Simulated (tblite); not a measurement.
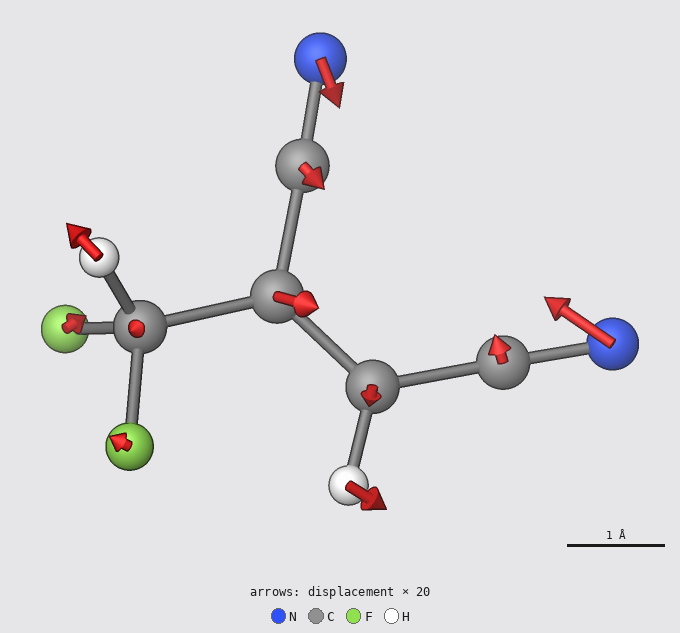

A relaxation of C5H2F2N2. The starting structure is drawn; red arrows show the displacements, 20 times their true length. The two geometries are superimposed by the best rigid fit.

A ball-and-stick model, seen at a tilt.

All numbers below come from GFN2-xTB geometry optimisation, gas phase (tblite). 

Q: What happened in the run?

A: An N atom moves most after the best rigid fit: 0.044 Å. By element the largest moves are N 0.044 Å, C 0.034 Å, H 0.027 Å, F 0.015 Å. Among the contacts that change: C–N 1.171 → 1.145 Å, C–C 1.493 → 1.513 Å, C–C 1.358 → 1.343 Å, C–F 1.358 → 1.350 Å. After 31 geometry steps the energy has fallen by 6.39 kJ/mol.

Timing: the GFN2-xTB geometry optimisation behind this (11 atoms in its input) took 0.14 s on one thread of Arm Neoverse V1, with a peak memory of 0.18 GiB. The host was shared, so the time is rough.
